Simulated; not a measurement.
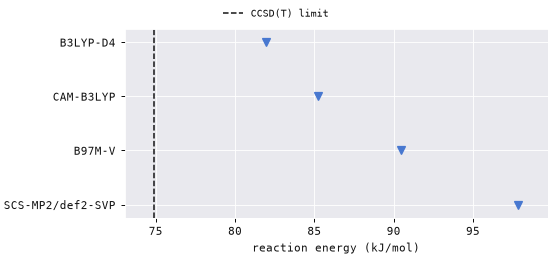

Electronic reaction energy of SnH₄O ([OH][SnH3]) + BNH₃OCl (NB(O)Cl) → SnH₄O₂ ([OH][SnH2][OH]) + BNH₃Cl (NBCl) (SMILES in brackets) at several levels (functionals in def2-TZVPP unless a basis is named), isolated molecules at PBE0-D4 triple-zeta geometries, minima by their frequencies, no zero-point or thermal terms. The line is frozen-core CCSD(T) at the basis limit (MP2 extrapolated from triple and quadruple zeta, plus CCSD(T) less MP2 in a smaller set). No dispersion term is added to CAM-B3LYP. The distance of SCS-MP2/def2-SVP to the limit includes basis error. Core potentials past Kr. The limit lies 6.9 kJ/mol from CCSD(T)/def2-TZVPP, so the line itself is uncertain by a part of that.

Question: Which level comes closest to the line (CCSD(T) limit), and which misses most?

Answer: Closest B3LYP-D4 (82.0 kJ/mol), against 74.9 kJ/mol; farthest SCS-MP2/def2-SVP (97.9 kJ/mol).

Question: What range do the values span, the line included?

Answer: From 74.9 kJ/mol (CCSD(T) limit) to 97.9 kJ/mol (SCS-MP2/def2-SVP).

Note: outer-core shells are correlated without core-valence functions, which makes the correlated values less sure; spin-orbit coupling is left out, and with Sn it can shift these values.
